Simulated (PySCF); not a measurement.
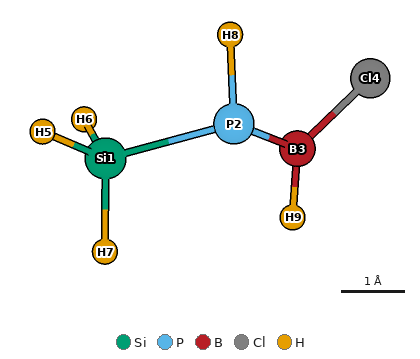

**Figure 1.** The input geometry of run 1 (ball-and-stick view, seen at a tilt; atoms are numbered from 1 in the order of the input). Bond lengths as drawn: B–Cl 1.75 Å, B–H 1.21 Å, B–P 1.88 Å, H–P 1.42 Å, H–Si 1.49 Å and P–Si 2.25 Å.

# Two runs on BSiPH$_{5}$Cl

System: BSiPH$_{5}$Cl, SMILES [SiH3]PBCl.
Method of run 1: GIAO PBE0/6-31G* NMR shielding, non-relativistic, gas phase (PySCF 2.14.0).

The geometry comes from this level: PBE0-D3(BJ)/def2-SVP. Text and figures count atoms from 1; the logs count them from 0 in places.

**Input, run 1**
```
{"job": {"kind": "nmr", "xc": "PBE0", "basis": "6-31G*", "pop": true}, "charge": 0, "multiplicity": 1}
Si    -1.037118     0.112060    -0.268869
P      0.834202     1.345935    -0.030802
B      2.017828    -0.014493     0.509714
Cl     3.586135    -0.244706    -0.230690
H     -2.080380     0.977895    -0.892347
H     -0.854681    -1.111201    -1.106164
H     -1.456452    -0.285094     1.106327
H      1.213672     1.534667    -1.389607
H      1.739137    -0.703141     1.459941
```

The first line tells a small driver script what to run in PySCF; the rest is the geometry in Å.

Launched with:
```bash
OMP_NUM_THREADS=1 python <driver script> task.json out
```

Hardware: 1 CPU thread, shared host.

**Output (run 1)**
```
coarse grid: 9064 points
cycle   1  E = -1118.4695035389  dE =  7.418e-02  |g| = 1.781e-01  |ddm| = 2.673e+00
cycle   2  E = -1118.4730292272  dE = -3.526e-03  |g| = 1.614e-01  |ddm| = 5.342e-01
cycle   3  E = -1118.4814711389  dE = -8.442e-03  |g| = 2.399e-02  |ddm| = 2.676e-01
cycle   4  E = -1118.4816112811  dE = -1.401e-04  |g| = 1.352e-02  |ddm| = 5.200e-02
cycle   5  E = -1118.4816772926  dE = -6.601e-05  |g| = 1.813e-03  |ddm| = 2.030e-02
cycle   6  E = -1118.4816784917  dE = -1.199e-06  |g| = 5.064e-04  |ddm| = 3.772e-03
final grid: 73672 points
cycle   7  E = -1118.4330189454  dE = -6.949e-06  |g| = 4.003e-03  |ddm| = 1.574e-02
cycle   8  E = -1118.4330163725  dE =  2.573e-06  |g| = 4.815e-03  |ddm| = 1.198e-02
cycle   9  E = -1118.4330248693  dE = -8.497e-06  |g| = 3.732e-04  |ddm| = 6.871e-03
cycle  10  E = -1118.4330249158  dE = -4.656e-08  |g| = 1.117e-04  |ddm| = 7.015e-04
cycle  11  E = -1118.4330249199  dE = -4.021e-09  |g| = 1.985e-05  |ddm| = 1.609e-04
cycle  12  E = -1118.4330249200  dE = -1.662e-10  |g| = 5.314e-06  |ddm| = 4.187e-05
converged SCF energy = -1118.4330249200

GIAO shielding tensors (ppm)
atom      isotropic    diamagn.    paramagn.     s11        s22        s33       span
  0 Si     465.988     881.326    -415.338    449.879    463.162    484.923     35.043
  1 P      534.311     969.052    -434.741    414.377    517.849    670.707    256.330
  2 B       36.646     197.901    -161.255    -44.129     34.754    119.314    163.442
  3 Cl     668.328    1146.284    -477.956    345.868    603.358   1055.759    709.891
  4 H       27.658      28.685      -1.027     24.462     25.572     32.940      8.478
  5 H       27.605      29.489      -1.884     23.677     26.219     32.918      9.240
  6 H       27.435      29.408      -1.973     24.519     25.383     32.404      7.885
  7 H       29.155      30.423      -1.269     24.331     27.598     35.535     11.205
  8 H       24.322      29.467      -5.145     21.511     24.014     27.442      5.932
```

For run 2 the input was changed thus:
```diff
-"basis": "6-31G*"
+"basis": "6-311+G(2d,p)"
```

What does this change do to the results?

The total energy of run 2 is 61.9 kcal/mol lower, which measures the change of settings and not a stability. The HOMO goes from −7.48 to −7.57 eV. The LUMO goes from −1.68 to −1.88 eV. The dipole moment goes from 1.37 to 1.19 D. Of all shieldings, the largest change is that of P2, by −48.4 ppm. Diffuse functions give room to the loosely bound empty orbitals, which lowers the LUMO. The number of SCF iterations is the same. The basis functions go from 78 to 162.

**Output (run 2)**
```
coarse grid: 9064 points
cycle   1  E = -1118.5101318166  dE =  3.019e-02  |g| = 2.402e-01  |ddm| = 2.328e+00
cycle   2  E = -1118.5142721107  dE = -4.140e-03  |g| = 1.595e-01  |ddm| = 3.944e-01
cycle   3  E = -1118.5199862608  dE = -5.714e-03  |g| = 5.096e-02  |ddm| = 2.091e-01
cycle   4  E = -1118.5205904486  dE = -6.042e-04  |g| = 1.241e-02  |ddm| = 5.727e-02
cycle   5  E = -1118.5206346405  dE = -4.419e-05  |g| = 4.249e-03  |ddm| = 1.649e-02
cycle   6  E = -1118.5206401515  dE = -5.511e-06  |g| = 1.124e-03  |ddm| = 5.171e-03
final grid: 73672 points
cycle   7  E = -1118.5316898675  dE = -2.005e-05  |g| = 5.384e-03  |ddm| = 2.235e-02
cycle   8  E = -1118.5316852819  dE =  4.586e-06  |g| = 6.391e-03  |ddm| = 1.125e-02
cycle   9  E = -1118.5316974565  dE = -1.217e-05  |g| = 6.932e-04  |ddm| = 6.698e-03
cycle  10  E = -1118.5316975994  dE = -1.429e-07  |g| = 1.853e-04  |ddm| = 8.899e-04
cycle  11  E = -1118.5316976091  dE = -9.704e-09  |g| = 4.340e-05  |ddm| = 2.135e-04
cycle  12  E = -1118.5316976097  dE = -6.003e-10  |g| = 9.387e-06  |ddm| = 5.974e-05
converged SCF energy = -1118.5316976097

GIAO shielding tensors (ppm)
atom      isotropic    diamagn.    paramagn.     s11        s22        s33       span
  0 Si     424.041     880.843    -456.802    403.608    417.904    450.610     47.002
  1 P      485.942     968.659    -482.717    357.409    472.549    627.867    270.458
  2 B       24.028     196.546    -172.518    -62.070     23.537    110.616    172.686
  3 Cl     640.885    1147.015    -506.131    316.169    585.655   1020.830    704.661
  4 H       27.049      28.634      -1.585     23.930     24.952     32.265      8.336
  5 H       26.946      29.613      -2.666     23.099     25.526     32.214      9.115
  6 H       26.868      29.621      -2.753     24.068     24.828     31.707      7.639
  7 H       28.457      29.039      -0.582     24.064     27.163     34.145     10.081
  8 H       23.762      30.211      -6.450     20.601     23.473     27.210      6.609
```

**The two runs side by side**

| quantity | run 1 | run 2 |
| --- | --- | --- |
| outcome | converged | converged |
| total energy (hartree) | −1118.433025 | −1118.531698 |
| HOMO (eV) | −7.48 | −7.57 |
| LUMO (eV) | −1.68 | −1.88 |
| dipole moment (D) | 1.37 | 1.19 |
| shielding of Si1 (ppm) | 466.0 | 424.0 |
| shielding of P2 (ppm) | 534.3 | 485.9 |
| shielding of B3 (ppm) | 36.6 | 24.0 |
| shielding of Cl4 (ppm) | 668.3 | 640.9 |
| shielding of H5 (ppm) | 27.7 | 27.0 |
| shielding of H6 (ppm) | 27.6 | 26.9 |
| shielding of H8 (ppm) | 29.2 | 28.5 |
| SCF iterations | 12 | 12 |
| basis functions | 78 | 162 |
| wall time (shared host) | 5.5 s | 13 s |

Hardware used for the timed runs behind this: one thread of Arm Neoverse V2. The machines were shared with other jobs.
